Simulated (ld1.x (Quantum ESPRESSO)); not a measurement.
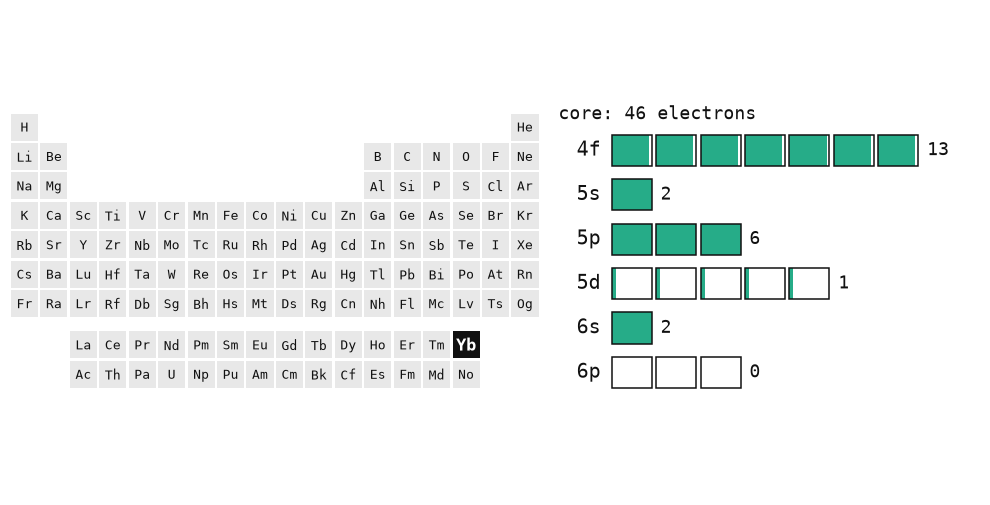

Figure 1. Left, the place of ytterbium in the periodic table; right, the valence shells of the reference configuration: a box for each of the 2l + 1 orbitals, shaded by the share of the shell that is filled, with the electron count at the right.

## Pseudopotential generation for Yb

Ytterbium (Yb, Z = 70), core [Kr] 4d10, reference valence 4f13 5s2 5p6 5d1 6s2 6p0, valence charge 24. Level asked for: RRKJ potential, LDA (PZ), scalar-relativistic, made with ld1.x (Quantum ESPRESSO) 7.5.

The input:
```
 &input
   title='Yb', zed=70., rel=1, dft='PZ', iswitch=3,
   config='[Xe] 4f13 5d1 6s2 6p0',
   nld=4, rlderiv=3.25, eminld=-6.0, emaxld=5.0, deld=0.02
 /
 &inputp
   pseudotype=2, tm=.false., rho0=0.01, lloc=-2, rcloc=1.00,
   nlcc=.true., new_core_ps=.true., rcore=0.90,
   file_pseudopw='Yb.UPF', file_wfcaegen='ae.wfc', file_wfcncgen='nc.wfc', file_beta='beta', file_chi='chi'
 /
4
5S  1  0   2.00   0.00  1.45  1.45  0.0
5P  2  1   6.00   0.00  1.35  1.35  0.0
5D  3  2   1.00   0.00  3.00  3.00  0.0
4F  4  3  13.00   0.00  0.85  0.85  0.0
 &test
   configts(1)='4f13 5s2 5p6 5d1 6s2 6p0'
 /
```

Launched with:
```bash
ld1.x < Yb.in > Yb.out
```

The program's output:
```
     Program LD1 v.7.5
     --------------------------- All-electron run ----------------------------

     Yb
     scalar relativistic calculation

     atomic number is 70.00
     dft =PZ   lsd =0 sic =0 latt =0  beta=0.20 tr2=1.0E-14
     Exchange-correlation= PZ
                           (   1   1   0   0   0   0   0)
     mesh =1269 r(mesh) =  99.63413 a.u. xmin = -7.00 dx = 0.01250
     1 Ry =  13.60569312 eV, c = 137.03599908

     n l     nl                  e(Ry)          e(Ha)          e(eV)
     1 0     1S 1( 2.00)     -4498.0275     -2249.0137    -61198.7815
     2 0     2S 1( 2.00)      -762.6126      -381.3063    -10375.8726
     2 1     2P 1( 6.00)      -672.4248      -336.2124     -9148.8051
     3 0     3S 1( 2.00)      -172.3192       -86.1596     -2344.5223
     3 1     3P 1( 6.00)      -145.1376       -72.5688     -1974.6982
     4 0     4S 1( 2.00)       -34.3103       -17.1551      -466.8154
     4 1     4P 1( 6.00)       -25.3748       -12.6874      -345.2413
     3 2     3D 1(10.00)      -111.9850       -55.9925     -1523.6341
     5 0     5S 1( 2.00)        -4.3709        -2.1854       -59.4691
     5 1     5P 1( 6.00)        -2.2885        -1.1443       -31.1371
     4 2     4D 1(10.00)       -13.6131        -6.8066      -185.2159
     4 3     4F 1(13.00)        -0.7202        -0.3601        -9.7983
     5 2     5D 1( 1.00)        -0.1493        -0.0746        -2.0308
     6 0     6S 1( 2.00)        -0.3471        -0.1736        -4.7229
     6 1     6P 1( 0.00)        -0.1026        -0.0513        -1.3958

     final scf error:  4.7E-15 reached in  34 iterations

     Etot =  -28101.983135 Ry,  -14050.991568 Ha, -382346.958688 eV

     Ekin =   30621.692928 Ry,   15310.846464 Ha,  416629.356884 eV
     Encl =  -69163.028570 Ry,  -34581.514285 Ha, -941010.942177 eV
     Eh   =   11006.854863 Ry,    5503.427431 Ha,  149755.889509 eV
     Exc  =    -567.502356 Ry,    -283.751178 Ha,   -7721.262904 eV

     normalization and overlap integrals

     s(1S/1S) =  1.000000  <r> =   0.0197  <r2> =    0.0005  r(max) =   0.0125
     s(2S/2S) =  1.000000  <r> =   0.0834  <r2> =    0.0082  r(max) =   0.0708
     s(2P/2P) =  1.000000  <r> =   0.0742  <r2> =    0.0067  r(max) =   0.0572
     s(3S/3S) =  1.000000  <r> =   0.2169  <r2> =    0.0538  r(max) =   0.1997
     s(3P/3P) =  1.000000  <r> =   0.2164  <r2> =    0.0543  r(max) =   0.1972
     s(4S/4S) =  1.000000  <r> =   0.4878  <r2> =    0.2687  r(max) =   0.4557
     s(4P/4P) =  1.000000  <r> =   0.5179  <r2> =    0.3053  r(max) =   0.4790
     s(3D/3D) =  1.000000  <r> =   0.1962  <r2> =    0.0451  r(max) =   0.1595
     s(5S/5S) =  1.000000  <r> =   1.1914  <r2> =    1.5998  r(max) =   1.0661
     s(5P/5P) =  1.000000  <r> =   1.4171  <r2> =    2.2908  r(max) =   1.2080
     s(4D/4D) =  1.000000  <r> =   0.5587  <r2> =    0.3626  r(max) =   0.4912
     s(4F/4F) =  1.000000  <r> =   0.7408  <r2> =    0.7313  r(max) =   0.4790
     s(5D/5D) =  1.000000  <r> =   2.8605  <r2> =   10.4025  r(max) =   1.8711
     s(6S/6S) =  1.000000  <r> =   3.6550  <r2> =   15.2439  r(max) =   3.0465
     s(6P/6P) =  1.000000  <r> =   5.3257  <r2> =   32.8816  r(max) =   4.3232

     ------------------------ End of All-electron run ------------------------

     --------------------- Generating NC pseudopotential ---------------------

      Generating local potential from pseudized AE potential:
      Matching radius rcloc =   1.0000
      Enforcing V''(0)=0 (lloc=-2)

      Local pseudo, rcloc= 1.002 Estimated cut-off energy=    31.53 Ry

      Computing core charge for nlcc:

       r > 0.91 : true rho core
      Core charge pseudized with two Bessel functions
      Integrated core pseudo-charge :  19.51

      Wfc   5S  rcut= 1.457  Estimated cut-off energy=       23.93 Ry
      Using 4 Bessel functions for this wfc, rho(0) = 0.010
      This function has    0 nodes for 0 < r <    1.457

      Wfc   5P  rcut= 1.352  Estimated cut-off energy=       96.14 Ry
     l=   1 Node at 0.29790065
      This function has    1 nodes for 0 < r <    1.352

 %%%%%%%%%%%%%%%%%%%%%%%%%%%%%%%%%%%%%%%%%%%%%%%%%%%%%%%%%%%%%%%%%%%%%%%%%%%%%%
     Error in routine compute_phi (1):
     phi has nodes before r_c
 %%%%%%%%%%%%%%%%%%%%%%%%%%%%%%%%%%%%%%%%%%%%%%%%%%%%%%%%%%%%%%%%%%%%%%%%%%%%%%

     stopping ...
```

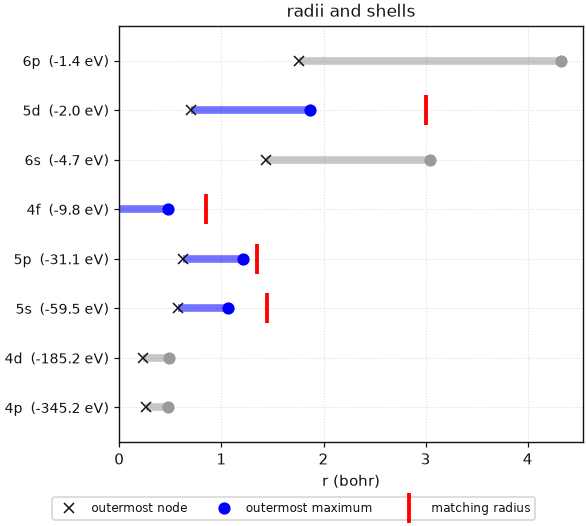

Figure 2. Outer shells of the all-electron reference atom: each bar runs from the outermost node (or the nucleus) to the outermost maximum of u(r); the tick is the radius chosen for the pseudo-wave. Shells without a tick have no pseudo-wave of their own. Levels, nodes and maxima are from ld1.x, scalar-relativistic.

- Radii against the shells: 5s: 1.45 bohr, outside the maximum; 5p: 1.35 bohr, outside the maximum; 4f: 0.85 bohr, outside the maximum; 5d: 3.00 bohr, outside the maximum.

Outcome:

- outcome: ended with an error
- hardware: 1 CPU thread, shared host
- wall time: 1.3 s

Diagnosis:

The generator stopped with the message “compute_phi: phi has nodes before r_c”. In words: the RRKJ expansion in Bessel functions gave a pseudo-wave with a node inside its radius.
